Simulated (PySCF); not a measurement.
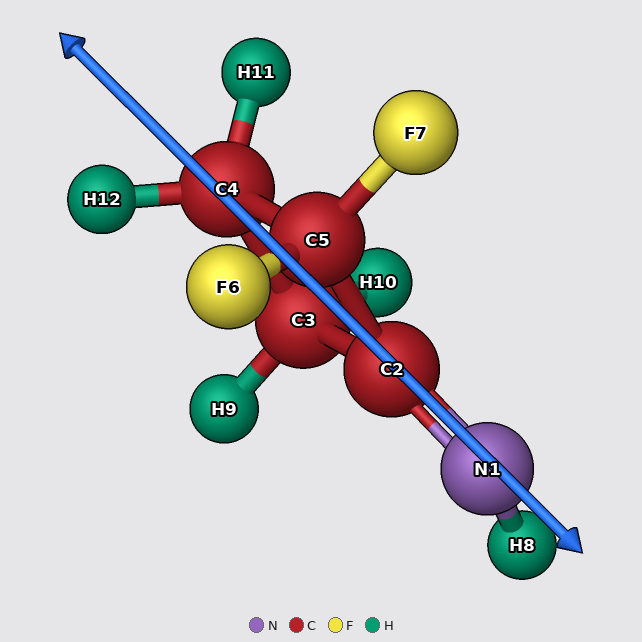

The double arrow shows the direction of the transition dipole to excited singlet state 4 (its length means nothing). The computed structure is the end point of a GFN2-xTB optimisation. No frequency run is at hand to confirm it as a minimum. Properties computed with TDDFT PBE0/def2-SVPD, vertical, gas phase, core orbitals frozen in the response (PySCF 2.14.0).

How is the transition polarised?

Nearly parallel to the N1–C2 bond.

Give its energy, strength and character.

7.71 eV (161 nm), oscillator strength 0.083, mainly HOMO−1 → LUMO (weight 0.74); transition dipole 1.68 D.

Time and hardware: the TDDFT PBE0/def2-SVPD run behind this (12 atoms in its input) needed 27 s (wall time) on one thread of Arm Neoverse V1, with a peak memory of 0.76 GiB. The host was shared with other jobs, which can slow a run.
